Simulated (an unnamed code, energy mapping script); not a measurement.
# CrSe2 in the CdI2 structure: exchange couplings from total energies (isotropic strain to volume × 0.94)

Aim: the exchange couplings of CrSe2 in the CdI2 structure from the energies of a few collinear orders, and the ordering temperature that they give.

Program: the unnamed code. Level of theory: PBEsol with U = 2.45 eV on Cr d, ortho-atomic projectors; plane waves, U on orthogonalised atomic orbitals unless named otherwise, collinear spin, no spin–orbit coupling. Results are calculated unless marked as measured.

### Step 1. The starting structure

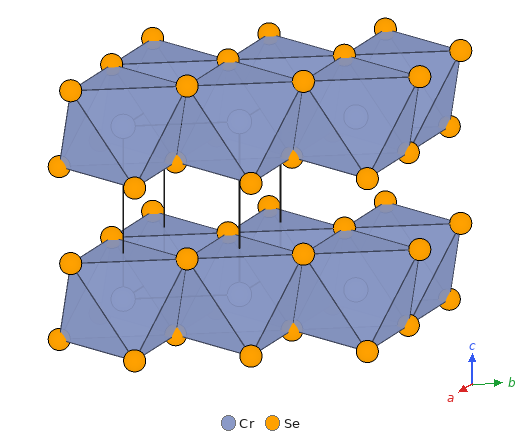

Start, viewed slightly off an axis; chromium light blue, selenium orange. 1×2×1 cells are drawn. Some periodic images of atoms are drawn too.

This cell was built for the study (CdI2 prototype, lattice guessed from radii), not taken from an experiment; the compound need not form in this structure.

The parent cell was relaxed beforehand in the unnamed code under PBE with U = 4.02 eV on Cr d, ortho-atomic projectors, D3(BJ) dispersion, from parallel moments.

This cell differs from the relaxed one by: isotropic strain to volume × 0.94. Atoms follow the cell and are not relaxed.

A Hubbard U penalises fractional filling of the shell. It raises the cost of virtual hops to the neighbours, so couplings that rest on such hops usually weaken.

### Step 2. A run to fix the orbital filling

A corrected shell can settle in several orbital fillings. One parallel run, with an occupation width a fifth wider than the orders use, therefore is to supply the occupation matrices. All orders start from them.

input.yaml

```yaml
crystal:
  lattice:
    - [3.5225896545, 0.0, 0.0]
    - [-1.7612948272, 3.0506521284, 0.0]
    - [0.0, 0.0, 5.3078418792]
  atoms:
    - { symbol: Cr, position: [0.0, 0.0, 0.0], spin: 3.0 }
    - { symbol: Se, position: [0.333333333, 0.666666667, 0.265310195] }
    - { symbol: Se, position: [0.666666667, 0.333333333, 0.734689805] }
magnetization:
  spin_polarized: true
kpoints:
  mp_grid: { grid: [12, 12, 7] }
hamiltonian:
  xc: pbesol
  hubbard:
    sites: [{ species: Cr, l: d, u_eff: 2.45 }]
    projectors: ortho-atomic
scf:
  occupations: { method: fermi_dirac, width: 0.036 }
output:
  eigenvalues: true
```

The run is started by

```sh
dft run input.yaml --threads 4 --pin off --max-ram 8192MiB --backend cpu --events-out ev --progress --plain --runs-dir out
```

Numbers of over 12 decimals in the logs are rounded to 6 here.

Log:

```text
Engine: dft, aarch64-unknown-linux-gnu
Pseudopotentials: kind: paw
Pseudopotential: Cr, paw, valence charge 14, recommended cutoff 420 eV (normal), Cr.paw
Pseudopotential: Se, paw, valence charge 16, recommended cutoff 420 eV (normal), Se.paw
Functional definition: PBEsol
  exchange = pbesol_x
  correlation = pbesol_c
Crystal: 3 atoms, lattice volume = 57.039 Å³
Basis set: ecut = 420 eV, 1103 PW (Γ)
Bands: 30, of which v1, the nominal top of the filled ones, is band 23 counted from 1 (22 counted from 0)
Symmetry: 12 space group operations
Space group: P-3m1 (ITA 164), of the structure as read, at distance tolerance 3.8e-5 Å
Magnetic group: BNS 164.85 (UNI 1315), of the structure as read, at distance tolerance 3.8e-5 Å
k-points: 112 of 1008
Non-local potential: Cr, projectors of the file, l = 0: 3, l = 1: 2, l = 2: 3, l = 3: 1
Non-local potential: Se, projectors of the file, l = 0: 2, l = 1: 2, l = 2: 3, l = 3: 1
PAW form: soft (Blöchl's): semilocal exchange-correlation on the pseudo side does not see the compensation charge
PAW frozen core: Cr, regenerated for the run's functional, and the local potential with it (the file was generated under x = pbe(κ = 0.804, μ = 0.219515), c = pbe(β = 0.066725))
PAW frozen core: Se, regenerated for the run's functional, and the local potential with it (the file was generated under x = pbe(κ = 0.804, μ = 0.219515), c = pbe(β = 0.066725))
PAW one-centre angular grid: Cr, 590 points (default); XC on 64 Gauss nodes
PAW one-centre angular grid: Se, 590 points (default); XC on 64 Gauss nodes
Initial density: superposition of atomic densities (chi_scale 0.1, normalization cell, long waves kept (reshape's long-wave potential 0.03 eV rms))
Starting moments: Σ|m| = 3 μB on 1 of 3 sites
Initial wavefunctions: pseudopotential atomic-orbital guess
Functional: x = pbesol(κ = 0.804, μ = 0.123457), c = pbesol(β = 0.046)
SCF iter   1: F=—  HF=-14197.090840 eV  |F-HF|=—  |Δ(HF+E_count)|=         —  Δρ=3.42e-2 (↑3.42e-2 ↓2.59e-2)  dr2=2.01e0  dr2_m=2.38e-1  M=2.557 μB ∫|m|=3.548 μB  β_m=1.00  ethr=3.10e-3  ⟨swp⟩=5.2  Hψ=24562  notcnv=0
preconditioner: auto → Kerker (q_TF=auto, 2.632 Å⁻¹)  [metal: Δε(μ)=0.012 eV  Ē_g=9.666 eV  σ=0.036 eV  W_gap=0.08  n_scr=22 (ndim 8)  ℏωp=20.9 eV  f_vac=0.003  D(μ)=1.24/eV (n_scr^D=2)]
spin=Collinear: Kerker preconditioning applied to the charge; magnetization (m = ρ↑ − ρ↓) channel mixes plain (no charge-response kernel on spin).
SCF iter   2: F=—  HF=-14197.334972 eV  |F-HF|=—  |Δ(HF+E_count)|=   2.44e-1  Δρ=1.71e-2 (↑1.71e-2 ↓1.68e-2)  dr2=1.31e0  dr2_m=9.60e-3  M=2.504 μB ∫|m|=3.796 μB  β_m=1.00  ethr=3.10e-3  ⟨swp⟩=2.0  Hψ=9631  notcnv=0  defer=414
[...]
SCF iter  18: F=—  HF=-14197.107863 eV  |F-HF|=—  |Δ(HF+E_count)|=   2.25e-5  Δρ=6.98e-5 (↑4.87e-5 ↓6.98e-5)  dr2=3.76e-7  dr2_m=1.77e-6  M=2.511 μB ∫|m|=3.736 μB  β_m=0.78  ethr=1.17e-8  ⟨swp⟩=2.2  Hψ=11713  notcnv=0  defer=415
SCF iter  19: F=—  HF=-14197.107867 eV  |F-HF|=—  |Δ(HF+E_count)|=   4.24e-6  Δρ=1.41e-5 (↑1.07e-5 ↓1.41e-5)  dr2=8.43e-8  dr2_m=7.06e-8  M=2.511 μB ∫|m|=3.736 μB  β_m=0.89  ethr=2.17e-10  ⟨swp⟩=6.3  Hψ=25616  notcnv=0
iter 20 met the thresholds in force, and the SCF goes on: an eigenvalue changes by 0.85 meV, over its tolerance of 0.50 meV (output.eigenvalues, Limitations)
SCF iter  20: F=-14197.107868 eV  HF=-14197.107868 eV  |F-HF|=2.40e-8  |Δ(HF+E_count)|=   1.25e-7  Δρ=3.55e-6 (↑3.55e-6 ↓1.72e-6)  dr2=2.43e-8  dr2_m=9.86e-10  M=2.511 μB ∫|m|=3.735 μB  β_m=0.89  ethr=1.83e-10  ⟨swp⟩=2.7  Hψ=15391  notcnv=0
SCF iter  21: F=-14197.107868 eV  HF=-14197.107868 eV  |F-HF|=3.31e-9  |Δ(HF+E_count)|=   1.25e-9  Δρ=1.82e-6 (↑1.82e-6 ↓8.82e-7)  dr2=3.56e-9  dr2_m=1.77e-10  M=2.511 μB ∫|m|=3.735 μB  ethr=5.28e-11  ⟨swp⟩=1.2  Hψ=19530  notcnv=0
SCF 1 converged in 21 iterations: F = -14197.107868 eV  dr2 = 3.56e-9
[...]
SCF converged after 21 iterations
an eigenvalue changed by more than its tolerance at an iteration that met the thresholds in force, so the SCF went on 1 time: the last check found none over its tolerance
Magnetization: 2.5113 μB (24.2556 up, 21.7444 down)
Absolute magnetization: 3.7051 μB (∫|ρ↑−ρ↓|, with the PAW one-centre terms)
Spin contamination: 0.3813 ħ² per cell (⟨S²⟩ above its minimum at these occupations)
Per-site moments (μB) at R_I (Å): [(2.789597, 1.020411), (-0.218188, 1.020411), (-0.218188, 1.020411)]
Free energy (F): -14197.107868 eV
Harris-Foulkes:  -14197.107868 eV  (|F-HF|=3.31e-9)
Internal energy: -14197.101538 eV  (E = F + TS)
E sigma→0 (E₀):  -14197.104703 eV
Entropy (-TS):   -0.006330 eV (-2.110 meV/atom)
Fermi energy:    10.800477 eV
--- Per-component energies (eV) ---
  E_band       = -926.724497
  E_kinetic    = 580.447766
  E_local      = -6101.000302  (includes V_loc(G=0)·N_el)
  E_nonlocal   = -1100.559469
  E_hartree    = 2939.076163
  E_xc         = -345.038906
  E_vxc        = -373.429778  (∫ρ·V_xc dr)
  E_hubbard    = 1.584189  (on-site DFT+U / exact-exchange correction)
  E_vhub       = -2.843067  (the Hubbard potential's part of the band-sum identity)
  E_paw        = -4905.993168  (= ΣΔE_a)
  E_vpaw       = 192.505537  (= ΣTr[D̂ρ^β])
  E_aug_tail   = -0.000836  (compensation charges beyond the density's cutoff)
  E_ewald      = -5267.793874
  E_core_change = 2.176900  (= ΣΔE_core)
  E_smearing   = -0.006330  (= −TS)
  E_closure    = -0.000000  (closes the sum)
  Σ components = -14197.107868   (vs F -14197.107868, Δ=0.00e0)
--- Band table (eV; the first three rows and the last of 224) ---
  k-point 0 ↑: bands = [... 19 lower, 9.0176, 9.0176, 9.4324, 11.7560, 11.7560, 12.6230, 13.4374, 13.4374, ... 3 higher]
  k-point 1 ↑: bands = [... 19 lower, 9.0123, 9.0123, 9.3880, 11.6385, 11.6385, 12.1714, 13.5891, 13.5891, ... 3 higher]
  k-point 2 ↑: bands = [... 19 lower, 9.0005, 9.0005, 9.1979, 11.2880, 11.4175, 11.4175, 13.8935, 13.8935, ... 3 higher]
  k-point 111 ↓: bands = [... 19 lower, 7.6089, 9.7838, 9.7838, 14.0270, 14.2263, 14.2263, 15.2192, 15.2192, ... 3 higher]
Occupation matrices written to <dir>
```

The job ended after 11 s (4 threads of Arm Neoverse V1, shared host; peak memory 0.6 GiB).

Read from the output:

```yaml
final_state: ferromagnetic
electrons_in_the_corrected_shells: 4.907 e
largest_moment: 2.79 μB
```

### Step 3. Order 1: parallel, cell A of 6 atoms

The parallel order is the zero of energy for this cell and mesh.

input.yaml

```yaml
crystal:
  lattice:
    - [-3.5225896545, 0.0, 0.0]
    - [0.0, 0.0, -5.3078418792]
    - [0.0, -6.1013042567, 0.0]
  atoms:
    - { symbol: Cr, position: [0.5, 0.0, 0.5], spin: 3.0 }
    - { symbol: Cr, position: [0.0, 0.0, 0.0], spin: 3.0 }
    - { symbol: Se, position: [0.500000001, 0.734689805, 0.166666666] }
    - { symbol: Se, position: [0.0, 0.734689805, 0.666666666] }
    - { symbol: Se, position: [0.0, 0.265310195, 0.333333334] }
    - { symbol: Se, position: [0.499999999, 0.265310195, 0.833333334] }
magnetization:
  spin_polarized: true
kpoints:
  mp_grid: { grid: [10, 7, 6] }
hamiltonian:
  xc: pbesol
  hubbard:
    sites:
      - { species: Cr, l: d, u_eff: 2.45 }
      - { site: 0, l: d, u_eff: 2.45, starting_ns: [{ spin: up, occupation_matrix: cr1_major }, { spin: down, occupation_matrix: cr1_minor }] }
      - { site: 1, l: d, u_eff: 2.45, starting_ns: [{ spin: up, occupation_matrix: cr1_major }, { spin: down, occupation_matrix: cr1_minor }] }
    projectors: ortho-atomic
    occupation_matrices:
      cr1_major:
        matrix:
          - [0.954, 0.0, 0.0, 0.0, 0.0]
          - [0.0, 0.694, 0.0, 0.0, -0.167]
          - [0.0, 0.0, 0.694, -0.167, 0.0]
          - [0.0, 0.0, -0.167, 0.84, 0.0]
          - [0.0, -0.167, 0.0, 0.0, 0.84]
      cr1_minor:
        matrix:
          - [0.084, 0.0, 0.0, 0.0, 0.0]
          - [0.0, 0.238, 0.0, 0.0, 0.106]
          - [0.0, 0.0, 0.238, 0.106, 0.0]
          - [0.0, 0.0, 0.106, 0.163, 0.0]
          - [0.0, 0.106, 0.0, 0.0, 0.163]
scf:
  occupations: { method: fermi_dirac, width: 0.03 }
output:
  eigenvalues: true
```

Log:

```text
[...]
Crystal: 6 atoms, lattice volume = 114.078 Å³
Basis set: ecut = 420 eV, 2223 PW (Γ)
Bands: 59, of which v1, the nominal top of the filled ones, is band 46 counted from 1 (45 counted from 0)
Symmetry: 8 space group operations
[...]
k-points: 132 of 420
[...]
Starting moments: Σ|m| = 6 μB on 2 of 6 sites
[...]
SCF iter   1: F=—  HF=-28394.556696 eV  |F-HF|=—  |Δ(HF+E_count)|=         —  Δρ=3.71e-2 (↑3.71e-2 ↓2.62e-2)  dr2=3.87e0  dr2_m=5.59e-1  M=5.191 μB ∫|m|=6.863 μB  β_m=1.00  ethr=3.10e-3  ⟨swp⟩=5.9  Hψ=51115  notcnv=0  defer=11
[...]
SCF iter   5: F=—  HF=-28394.207707 eV  |F-HF|=—  |Δ(HF+E_count)|=   2.01e-2  Δρ=1.18e-3 (↑1.18e-3 ↓1.05e-3)  dr2=7.07e-3  dr2_m=4.79e-5  M=5.003 μB ∫|m|=7.578 μB  β_m=0.30  ethr=6.24e-5  ⟨swp⟩=2.4  Hψ=28212  notcnv=0  defer=1328
[...]
spin-set hold released at iteration 5 (site moments contracting): the magnetisation degrees of freedom join the quasi-Newton model from the next iteration; the mixer history was flushed
SCF iter   6: F=—  HF=-28394.207735 eV  |F-HF|=—  |Δ(HF+E_count)|=   2.77e-5  Δρ=8.14e-4 (↑8.14e-4 ↓7.47e-4)  dr2=2.43e-3  dr2_m=9.20e-5  M=4.998 μB ∫|m|=7.562 μB  β_m=0.53  ethr=7.69e-6  ⟨swp⟩=2.0  Hψ=28360  notcnv=0  defer=1328
[...]
SCF iter  14: F=-28394.215901 eV  HF=-28394.215901 eV  |F-HF|=1.24e-9  |Δ(HF+E_count)|=   1.66e-8  Δρ=6.80e-7 (↑4.80e-7 ↓6.80e-7)  dr2=1.42e-9  dr2_m=1.29e-10  M=5.011 μB ∫|m|=7.484 μB  ethr=1.09e-10  ⟨swp⟩=1.0  Hψ=32893  notcnv=0
SCF 1 converged in 14 iterations: F = -28394.215901 eV  dr2 = 1.42e-9
[...]
SCF converged after 14 iterations
Magnetization: 5.0110 μB (48.5055 up, 43.4945 down)
Absolute magnetization: 7.4225 μB (∫|ρ↑−ρ↓|, with the PAW one-centre terms)
[...]
Per-site moments (μB) at R_I (Å): [(2.790499, 1.020411), (2.790499, 1.020411), (-0.220452, 1.020411), (-0.220452, 1.020411), (-0.220452, 1.020411), (-0.220452, 1.020411)]
Free energy (F): -28394.215901 eV
[...]
Internal energy: -28394.208385 eV  (E = F + TS)
E sigma→0 (E₀):  -28394.212143 eV
Entropy (-TS):   -0.007515 eV (-1.253 meV/atom)
Fermi energy:    10.804202 eV
[...]
--- Specified on-site occupations, and those of the state reported ---
  electrons in the specified blocks: 9.8160 specified, 9.8156 found
  site 0 (l=d) ↑: largest change of an orbital's occupation 0.0011; electrons 4.0220 specified, 4.0230 found; spectral distance 0.0009
[...]
site 1 (l=d) ↓: largest change of an orbital's occupation 0.0007; electrons 0.8860 specified, 0.8848 found; spectral distance 0.0008
[...]
--- Band table (eV; the first three rows and the last of 264) ---
  k-point 0 ↑: bands = [... 42 lower, 9.1645, 9.3934, 9.3959, 9.4355, 9.9680, 11.7573, 11.7580, 12.6231, ... 9 higher]
  k-point 1 ↑: bands = [... 42 lower, 8.9558, 9.3870, 9.4584, 9.7581, 10.1165, 11.2593, 11.6112, 12.2589, ... 9 higher]
  k-point 2 ↑: bands = [... 42 lower, 8.7822, 9.2283, 9.6446, 10.2463, 10.4122, 10.4379, 11.2374, 11.5429, ... 9 higher]
  k-point 131 ↓: bands = [... 42 lower, 10.1854, 10.1854, 13.5002, 13.5002, 14.1939, 14.1939, 14.3065, 14.3065, ... 9 higher]
Occupation matrices written to <dir>
```

The job ended after 35 s (4 threads; peak memory 1.5 GiB; 2.3 min of CPU time).

Spin moment in the sphere by atom:

```tsv
atom	spin moment in the sphere (μB)
Cr1	2.79
Cr2	2.79
Se3	-0.22
Se4	-0.22
Se5	-0.22
Se6	-0.22
```

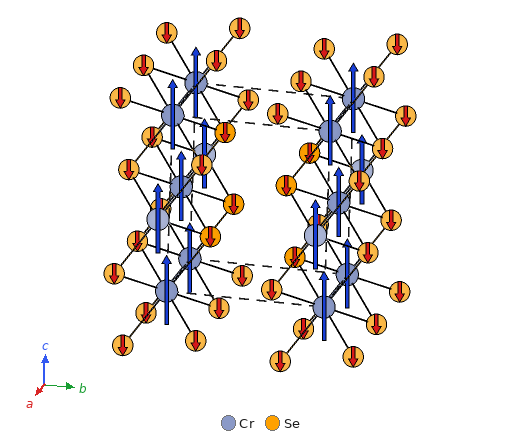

Spin moment in the sphere as arrows, the longest 2.79 μB. Up and down stand for the sign. Arrows give size and sign along the axis of quantisation, drawn up and down the page. Each arrow also spans its atom, so small moments look longer than they are. The two directions have two colours. Some periodic images of atoms are drawn too.

The run ends ferromagnetic.

### Step 4. Run 2 (compensated +−; cell A, 6 atoms)

This order reverses 4 of the 6 neighbours at 3.52 Å, 0 of the 2 neighbours at 5.31 Å and 4 of the 6 neighbours at 6.10 Å, counted for an average magnetic atom.

Edit input.yaml of step 3 so:

```diff
@@ -7,3 +7,3 @@
     - { symbol: Cr, position: [0.5, 0.0, 0.5], spin: 3.0 }
-    - { symbol: Cr, position: [0.0, 0.0, 0.0], spin: 3.0 }
+    - { symbol: Cr, position: [0.0, 0.0, 0.0], spin: -3.0 }
     - { symbol: Se, position: [0.500000001, 0.734689805, 0.166666666] }
@@ -22,3 +22,3 @@
       - { site: 0, l: d, u_eff: 2.45, starting_ns: [{ spin: up, occupation_matrix: cr1_major }, { spin: down, occupation_matrix: cr1_minor }] }
-      - { site: 1, l: d, u_eff: 2.45, starting_ns: [{ spin: up, occupation_matrix: cr1_major }, { spin: down, occupation_matrix: cr1_minor }] }
+      - { site: 1, l: d, u_eff: 2.45, starting_ns: [{ spin: up, occupation_matrix: cr1_minor }, { spin: down, occupation_matrix: cr1_major }] }
     projectors: ortho-atomic
```

Log:

```text
[...]
Crystal: 6 atoms, lattice volume = 114.078 Å³
Basis set: ecut = 420 eV, 2223 PW (Γ)
Bands: 59, of which v1, the nominal top of the filled ones, is band 46 counted from 1 (45 counted from 0)
Symmetry: 4 space group operations
[...]
k-points: 132 of 420
[...]
Starting moments: Σ|m| = 6 μB on 2 of 6 sites
Starting magnetic order: antiferromagnet; a translation exchanges its spin sublattices: spin-degenerate at every k-point
[...]
the translation (0.5, 0, 0.5) carries every atom to within crystal.symmetry.tolerance of an atom of its element with the starting moment reversed, but both spin channels are solved: the dense FFT box has an odd point count along it
SCF iter   1: F=—  HF=-28394.409550 eV  |F-HF|=—  |Δ(HF+E_count)|=         —  Δρ=3.17e-2 (↑3.17e-2 ↓3.17e-2)  dr2=3.64e0  dr2_m=5.24e-1  M=0.000 μB ∫|m|=6.481 μB  β_m=1.00  ethr=3.10e-3  ⟨swp⟩=5.5  Hψ=50260  notcnv=0  defer=131
[...]
SCF iter  15: F=-28394.066797 eV  HF=-28394.066797 eV  |F-HF|=2.77e-9  |Δ(HF+E_count)|=   2.41e-8  Δρ=1.26e-6 (↑1.26e-6 ↓1.03e-6)  dr2=4.31e-9  dr2_m=6.09e-10  M=0.000 μB ∫|m|=6.736 μB  ethr=1.09e-10  ⟨swp⟩=7.2  Hψ=48035  notcnv=0
SCF 1 converged in 15 iterations: F = -28394.066797 eV  dr2 = 4.31e-9
[...]
SCF converged after 15 iterations
Magnetization: 0.0000 μB (46.0000 up, 46.0000 down)
Absolute magnetization: 6.7312 μB (∫|ρ↑−ρ↓|, with the PAW one-centre terms)
[...]
Per-site moments (μB) at R_I (Å): [(2.749312, 1.020411), (-2.749311, 1.020411), (0.054136, 1.020411), (-0.054136, 1.020411), (-0.054136, 1.020411), (0.054136, 1.020411)]
Free energy (F): -28394.066797 eV
[...]
Internal energy: -28394.056483 eV  (E = F + TS)
E sigma→0 (E₀):  -28394.061640 eV
Entropy (-TS):   -0.010314 eV (-1.719 meV/atom)
Fermi energy:    10.866264 eV
[...]
--- Specified on-site occupations, and those of the state reported ---
  electrons in the specified blocks: 9.8160 specified, 9.7983 found
[...]
--- Band table (eV; the first three rows and the last of 264) ---
  k-point 0 ↑: bands = [... 42 lower, 9.6060, 9.8925, 11.6458, 11.6489, 12.4961, 12.9071, 12.9910, 13.1806, ... 9 higher]
  k-point 1 ↑: bands = [... 42 lower, 9.6526, 9.9457, 11.0862, 11.4214, 12.2021, 13.0869, 13.1975, 13.1994, ... 9 higher]
  k-point 2 ↑: bands = [... 42 lower, 9.8826, 10.1263, 10.4440, 10.9896, 11.5535, 13.1616, 13.3907, 13.5677, ... 9 higher]
  k-point 131 ↓: bands = [... 42 lower, 9.4717, 9.7131, 9.7571, 10.0188, 10.3367, 13.1072, 13.3164, 14.0138, ... 9 higher]
Occupation matrices written to <dir>
```

Run time: 38 s. Hardware: 4 threads; peak memory 1.6 GiB; 2.5 min of CPU time.

Spin moment in the sphere by atom:

```tsv
atom	spin moment in the sphere (μB)
Cr1	2.75
Cr2	-2.75
Se3	0.05
Se4	-0.05
Se5	-0.05
Se6	0.05
```

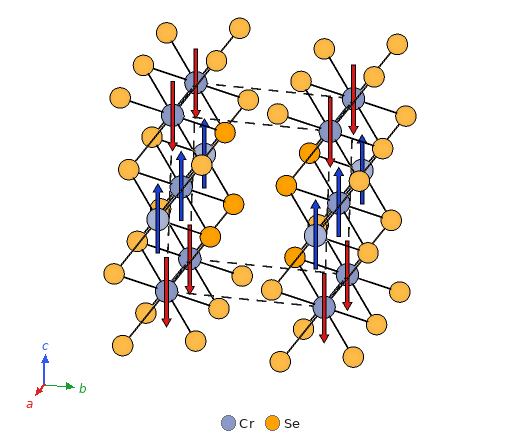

Spin moment in the sphere as arrows, the longest 2.75 μB. Up and down stand for the sign. Arrows give size and sign along the axis of quantisation, drawn up and down the page. The two directions have two colours. Some periodic images of atoms are drawn too.

The run ends antiferromagnetic, 75.25 meV a magnetic atom above the parallel order of its cell (energies taken at zero occupation width, not the printed F).

### Step 5. Order 3: parallel, cell B of 6 atoms

The parallel order again, as the reference for this cell.

This run holds the same structure in another cell (b 5.308 → 3.523 Å, c 6.101 → 10.616 Å, γ 90.0 → 120.0°).

input.yaml

```yaml
crystal:
  lattice:
    - [3.5225896545, 0.0, 0.0]
    - [-1.7612948272, 3.0506521284, 0.0]
    - [0.0, 0.0, 10.6156837585]
  atoms:
    - { symbol: Cr, position: [0.0, 0.0, 0.0], spin: 3.0 }
    - { symbol: Cr, position: [0.0, 0.0, 0.5], spin: 3.0 }
    - { symbol: Se, position: [0.333333333, 0.666666667, 0.132655098] }
    - { symbol: Se, position: [0.333333333, 0.666666667, 0.632655098] }
    - { symbol: Se, position: [0.666666667, 0.333333333, 0.367344902] }
    - { symbol: Se, position: [0.666666667, 0.333333333, 0.867344902] }
magnetization:
  spin_polarized: true
kpoints:
  mp_grid: { grid: [12, 12, 4] }
hamiltonian:
  xc: pbesol
  hubbard:
    sites:
      - { species: Cr, l: d, u_eff: 2.45 }
      - { site: 0, l: d, u_eff: 2.45, starting_ns: [{ spin: up, occupation_matrix: cr1_major }, { spin: down, occupation_matrix: cr1_minor }] }
      - { site: 1, l: d, u_eff: 2.45, starting_ns: [{ spin: up, occupation_matrix: cr1_major }, { spin: down, occupation_matrix: cr1_minor }] }
    projectors: ortho-atomic
    occupation_matrices:
      cr1_major:
        matrix:
          - [0.954, 0.0, 0.0, 0.0, 0.0]
          - [0.0, 0.694, 0.0, 0.0, -0.167]
          - [0.0, 0.0, 0.694, -0.167, 0.0]
          - [0.0, 0.0, -0.167, 0.84, 0.0]
          - [0.0, -0.167, 0.0, 0.0, 0.84]
      cr1_minor:
        matrix:
          - [0.084, 0.0, 0.0, 0.0, 0.0]
          - [0.0, 0.238, 0.0, 0.0, 0.106]
          - [0.0, 0.0, 0.238, 0.106, 0.0]
          - [0.0, 0.0, 0.106, 0.163, 0.0]
          - [0.0, 0.106, 0.0, 0.0, 0.163]
scf:
  occupations: { method: fermi_dirac, width: 0.03 }
output:
  eigenvalues: true
```

Log:

```text
[...]
Crystal: 6 atoms, lattice volume = 114.078 Å³
Basis set: ecut = 420 eV, 2225 PW (Γ)
Bands: 59, of which v1, the nominal top of the filled ones, is band 46 counted from 1 (45 counted from 0)
Symmetry: 24 space group operations
[...]
k-points: 69 of 576
[...]
Starting moments: Σ|m| = 6 μB on 2 of 6 sites
[...]
k-point 1 ↑: bands = [... 42 lower, 9.0161, 9.4008, 10.8516, 11.3094, 11.3094, 11.6651, 11.6651, 12.2716, ... 9 higher]
  k-point 2 ↑: bands = [... 42 lower, 9.2688, 9.2688, 11.4733, 11.4733, 11.4733, 11.4733, 11.5102, 11.5102, ... 9 higher]
  k-point 68 ↓: bands = [... 42 lower, 9.3064, 9.3064, 13.9634, 13.9634, 14.1832, 14.1832, 14.1832, 14.1832, ... 9 higher]
Occupation matrices written to <dir>
[key lines of the parts left out:]
SCF converged after 14 iterations
Magnetization: 4.9973 μB (48.4987 up, 43.5013 down)
Free energy (F): -28394.213939 eV
Fermi energy:    10.791614 eV
```

Run time: 20 s. Hardware: 4 threads; peak memory 1 GiB; 77 s of CPU time.

The run ends ferromagnetic. For each magnetic atom its energy differs from the parallel run of the first cell by 1.18 meV, an error that one common reference would have brought in.

(Continued in part 2 of 2.)

[Logs and program files are shortened in this print: banners, set-up blocks, solver, clock and traceback lines can be left out without a mark of their own.]

[Logs are printed without paths, hosts, clocks, repeated set-up lines and the standing remarks that a program may print on its own settings, such as how far it seeks lower states.]

[Hosts, paths, dates, database ids (printed as entryN), source tags and the programs' standing remarks are cut or masked in the printed files.]

[Where a cell is said to come from a database of computed structures, the database is the Materials Project.]
